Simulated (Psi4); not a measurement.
**Run report: C2H7Al, single-point calculation**

System: C2H7Al, SMILES [CH3][AlH][CH3].
Method: wB97X-D/def2-SVP, RKS (Psi4 1.11).

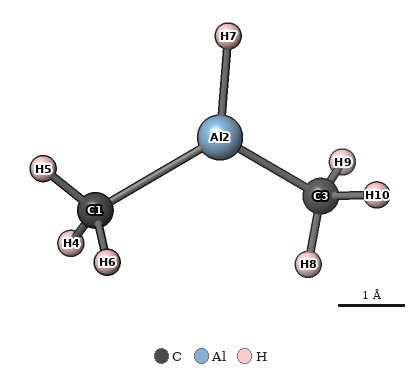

Fig. 1: The structure (ball-and-stick view, seen at a tilt; atoms are numbered from 1 in the order of the input). Sticks mark near contacts. Bond lengths as drawn: Al–C 1.95 to 2.25 Å, Al–H 1.59 Å and C–H 1.09 to 1.10 Å.

## Input (job.py)
```python
import psi4

psi4.set_memory('1600 MB')
psi4.set_num_threads(1)
psi4.set_output_file('output.dat', False)

geom = psi4.geometry("""
0 1
C     -1.476470     1.058862    -0.820333
Al     0.496800     0.021800    -0.536400
C      0.903900    -0.949000     1.109700
H     -2.311370     0.368462    -0.658233
H     -1.594370     1.503762    -1.810833
H     -1.597670     1.858962    -0.080633
H      1.605700     0.078800    -1.681200
H      0.069000    -0.980000     1.814000
H      1.201900    -1.980900     0.894300
H      1.756300    -0.490900     1.624500
units angstrom
symmetry c1
""")

psi4.set_options({
    'basis': 'def2-SVP',
})

E = psi4.energy("wb97x-d")
print(f'wb97x-d energy: {E:.10f} Eh')
```

Hardware: 1 thread of Intel Xeon @ 2.50GHz (Skylake/Cascade Lake), 189 GiB of memory available, shared host.

Run as:
```bash
python job.py
```

## Log
```
Psi4 1.11 release

   => Loading Basis Set <=

    Name: DEF2-SVP
    Role: ORBITAL
    Keyword: BASIS

   => WB97X-D: Empirical Dispersion <=

    Chai and Head-Gordon Dispersion Correction

        s6 =       1.000000

         ---------------------------------------------------------
                                   SCF
                              RKS Reference
                        1 Threads,   1525 MiB Core
         ---------------------------------------------------------

  ==> Geometry <==

    Molecular point group: c1
    Full point group: C1

    Geometry (in Angstrom), charge = 0, multiplicity = 1:

       Center              X                  Y                   Z               Mass
    ------------   -----------------  -----------------  -----------------  -----------------
         C           -1.573930817321     1.019791111272    -0.632557550740    12.000000000000
         AL           0.399339182679    -0.017270888728    -0.348624550740    26.981538530000
         C            0.806439182679    -0.988070888728     1.297475449260    12.000000000000
         H           -2.408830817321     0.329391111272    -0.470457550740     1.007825032230
         H           -1.691830817321     1.464691111272    -1.623057550740     1.007825032230
         H           -1.695130817321     1.819891111272     0.107142449260     1.007825032230
         H            1.508239182679     0.039729111272    -1.493424550740     1.007825032230
         H           -0.028460817321    -1.019070888728     2.001775449260     1.007825032230
         H            1.104439182679    -2.019970888728     1.082075449260     1.007825032230
         H            1.658839182679    -0.529970888728     1.812275449260     1.007825032230

  Running in c1 symmetry.

  Rotational constants: A =      0.64132  B =      0.14818  C =      0.12592 [cm^-1]
  Rotational constants: A =  19226.40643  B =   4442.37555  C =   3774.96894 [MHz]
  Nuclear repulsion =   92.057294203888532

  Charge       = 0
  Multiplicity = 1
  Electrons    = 32
  Nalpha       = 16
  Nbeta        = 16

  ==> Algorithm <==

  SCF Algorithm Type is DF.
  DIIS enabled.
  MOM disabled.
  Fractional occupation disabled.
  Guess Type is SAD.
  Energy threshold   = 1.00e-06
  Density threshold  = 1.00e-06
  Integral threshold = 1.00e-12

  ==> Primary Basis <==

  Basis Set: DEF2-SVP
    Blend: DEF2-SVP
    Number of shells: 41
    Number of basis functions: 81
    Number of Cartesian functions: 84
    Spherical Harmonics?: true
    Max angular momentum: 2

  ==> DFT Potential <==

   => LibXC <=

    Version 7.1.2

   => Composite Functional: WB97X-D <=

    wB97X-D Hyb-GGA Exchange-Correlation Functional

    Deriv               =              1
    GGA                 =           TRUE
    Meta                =          FALSE

    Exchange Hybrid     =           TRUE
    MP2 Hybrid          =          FALSE

   => Exchange-Correlation Functionals <=

    1.0000   wB97X-D range-separated functional

   => Exact (HF) Exchange <=

    0.7780            HF,LR [omega = 0.2000]
    0.2220               HF

   => LibXC Density Thresholds  <==

    XC_HYB_GGA_XC_WB97X_D:  1.00E-14

   => Molecular Quadrature <=

    Radial Scheme          =       TREUTLER
    Pruning Scheme         =           NONE
    Nuclear Scheme         =       TREUTLER

    Blocking Scheme        =         OCTREE
    BS radius alpha        =              1
    Pruning alpha          =              1
    Radial Points          =             75
    Spherical Points       =            302
    Total Points           =         217364
    Total Blocks           =           1645
    Max Points             =            256
    Max Functions          =             80
    Weights Tolerance      =       1.00E-15

   => Loading Basis Set <=

    Name: (DEF2-SVP AUX)
    Role: JKFIT
    Keyword: DF_BASIS_SCF

  ==> Integral Setup <==

  DFHelper Memory: AOs need 0.060 GiB; user supplied 0.744 GiB.
  SCF_SUBTYPE=INCORE selected. In-core MEM_DF algorithm will be used.
  Using in-core AOs.

  ==> MemDFJK: Density-Fitted J/K Matrices <==

    J tasked:                   Yes
    K tasked:                   Yes
    wK tasked:                  Yes
    Omega:                2.000E-01
    Memory [MiB]:               761
    Algorithm:                 Core
    Schwarz Cutoff:           1E-12
    Mask sparsity (%):       2.2558
    Fitting Condition:        1E-10

   => Auxiliary Basis Set <=

  Basis Set: (DEF2-SVP AUX)
    Blend: DEF2-UNIVERSAL-JKFIT
    Number of shells: 130
    Number of basis functions: 404
    Number of Cartesian functions: 473
    Spherical Harmonics?: true
    Max angular momentum: 4

  Cached 100.0% of DFT collocation blocks in 0.374 [GiB].

  Minimum eigenvalue in the overlap matrix is 1.4255399782E-02.
  Reciprocal condition number of the overlap matrix is 2.6912285028E-03.
    Using symmetric orthogonalization.

  ==> Pre-Iterations <==

  SCF Guess: Superposition of Atomic Densities via on-the-fly atomic UHF (no occupation information).

   -------------------------
    Irrep   Nso     Nmo
   -------------------------
     A         81      81
   -------------------------
    Total      81      81
   -------------------------

  ==> Iterations <==

                           Total Energy        Delta E     RMS |[F,P]|

   @DF-RKS iter SAD:  -321.63376186327679   -3.21634e+02   0.00000e+00
   @DF-RKS iter   1:  -322.40228794420113   -7.68526e-01   8.71139e-03 ADIIS/DIIS
   @DF-RKS iter   2:  -322.50137773902742   -9.90898e-02   6.87258e-03 ADIIS/DIIS
   @DF-RKS iter   3:  -322.67440872436572   -1.73031e-01   2.76583e-04 ADIIS/DIIS
   @DF-RKS iter   4:  -322.67492820020351   -5.19476e-04   1.30125e-04 ADIIS/DIIS
   @DF-RKS iter   5:  -322.67499925881759   -7.10586e-05   4.82124e-05 DIIS
   @DF-RKS iter   6:  -322.67501052393982   -1.12651e-05   7.04878e-06 DIIS
   @DF-RKS iter   7:  -322.67501091372600   -3.89786e-07   1.48604e-06 DIIS
   @DF-RKS iter   8:  -322.67501093952745   -2.58015e-08   2.02425e-07 DIIS
  Energy and wave function converged.

  ==> Post-Iterations <==

   Electrons on quadrature grid:
      Ntotal   =   32.0000106149 ; deviation = 1.061e-05

    Orbital Energies [Eh]
    ---------------------

    Doubly Occupied:

       1A    -56.174119     2A    -10.272517     3A    -10.272049
       4A     -4.244019     5A     -2.791710     6A     -2.782643
       7A     -2.782121     8A     -0.769294     9A     -0.744891
      10A     -0.481328    11A     -0.476751    12A     -0.469421
      13A     -0.458895    14A     -0.456507    15A     -0.366282
      16A     -0.337570

    Virtual:

      17A      0.024288    18A      0.088076    19A      0.125202
      20A      0.172882    21A      0.185951    22A      0.205132
      23A      0.210077    24A      0.222924    25A      0.229958
      26A      0.234345    27A      0.252923    28A      0.401243
      29A      0.421189    30A      0.446380    31A      0.449744
      32A      0.471099    33A      0.580349    34A      0.588604
      35A      0.609851    36A      0.625967    37A      0.646468
      38A      0.659690    39A      0.683158    40A      0.724168
      41A      0.767150    42A      0.768807    43A      0.773722
      44A      0.787255    45A      0.795233    46A      0.799930
      47A      0.828614    48A      0.947045    49A      0.959149
      50A      0.971335    51A      1.270364    52A      1.294481
      53A      1.325368    54A      1.376561    55A      1.630884
      56A      1.644515    57A      1.646714    58A      1.682952
      59A      1.821796    60A      1.838219    61A      1.849709
      62A      1.853133    63A      1.878568    64A      1.936867
      65A      2.031838    66A      2.038160    67A      2.049421
      68A      2.060075    69A      2.157499    70A      2.357736
      71A      2.368565    72A      2.515763    73A      2.534515
      74A      2.539654    75A      2.549417    76A      2.773944
      77A      2.778966    78A      3.017745    79A      3.021236
      80A      3.037941    81A      3.038571

    Final Occupation by Irrep:
              A
    DOCC [    16 ]
    NA   [    16 ]
    NB   [    16 ]

  @DF-RKS Final Energy:  -322.67501093952745

   => Energetics <=

    Nuclear Repulsion Energy =             92.0572942038885316
    One-Electron Energy =                -626.4078328981618142
    Two-Electron Energy =                 234.1362903345168434
    DFT Exchange-Correlation Energy =     -22.4580740212149337
    Empirical Dispersion Energy =          -0.0026885585561127
    VV10 Nonlocal Energy =                  0.0000000000000000
    Total Energy =                       -322.6750109395274535

Computation Completed

Properties will be evaluated at   0.000000,   0.000000,   0.000000 [a0]

Properties computed using the SCF density matrix

 Multipole Moments:

 ------------------------------------------------------------------------------------
     Multipole            Electronic (a.u.)      Nuclear  (a.u.)        Total (a.u.)
 ------------------------------------------------------------------------------------

 L = 1.  Multiply by 2.5417464519 to convert [e a0] to [Debye]
 Dipole X            :          1.8811994           -1.8259973            0.0552022
 Dipole Y            :         -0.2423701            0.0954114           -0.1469587
 Dipole Z            :         -1.3966873            1.6510866            0.2543992
 Magnitude           :                                                    0.2989366

 ------------------------------------------------------------------------------------

	total time  =         12 seconds =       0.20 minutes
```

## Standard output
```
wb97x-d energy: -322.6750109395 Eh
```

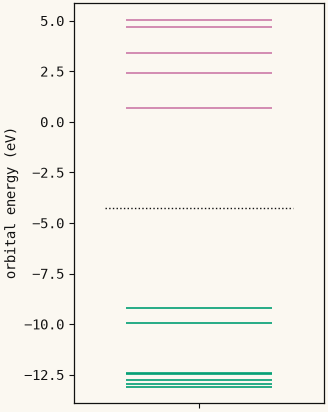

Fig. 2: Orbital energies near the frontier; the dotted line parts filled from empty levels, and levels within 0.02 eV of each other stand side by side. Highest filled −9.19 eV, lowest empty 0.66 eV, 9.85 eV apart.

## Results in brief

- outcome: converged
- total energy: −322.675011 hartree
- dispersion energy: −0.002689 hartree
- basis functions: 81
- HOMO: −9.19 eV
- LUMO: 0.66 eV
- dipole moment: 0.76 D
- wall time: 16 s
- peak memory: 0.66 GiB
